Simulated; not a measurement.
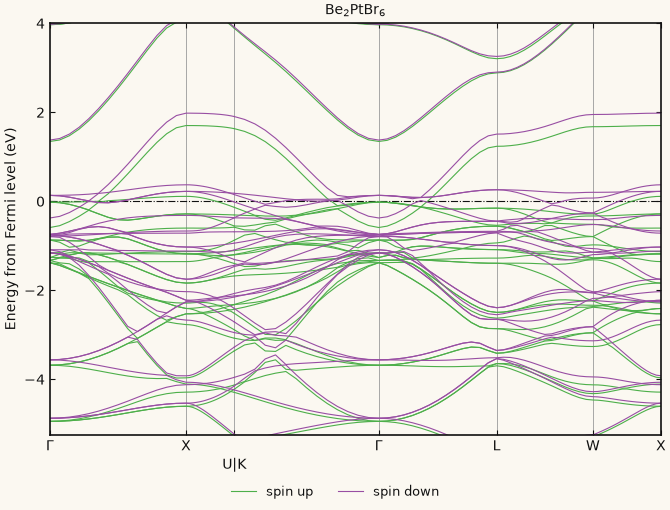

Band structure. Energies are counted from the Fermi level.

Which Bravais lattice do the labels of the path belong to?

Answer. A face-centred cubic lattice: the path Γ–X–U|K–Γ–L–W–X runs through the special points of its Brillouin zone.

Structure: Be2PtBr6, space group Fm-3m (No. 225), 9 atoms in the cell.

DFT PBE, scalar-relativistic, plane waves, PAW, spin-polarised, 8×8×8 k mesh, Gaussian smearing of 0.1 eV.

Does this material conduct, going by its bands?

Answer. A metal: bands cross the Fermi level along this path.

Which levels at X lie nearest to the Fermi level?

Answer. At X the nearest levels lie 0.28 eV below and 0.11 eV above the Fermi level.

The structure is an invented one, so it need not be a known or stable phase. Spin-orbit coupling is left out, which matters for Pt.

Run time: the run behind this (9 atoms in its input, 3 SCF iterations) took 2.9 min of wall time on one thread of Intel Xeon Platinum 8375C (Ice Lake), with a peak memory of 1.2 GiB. The host was shared, so the time is rough. The program was a development build.
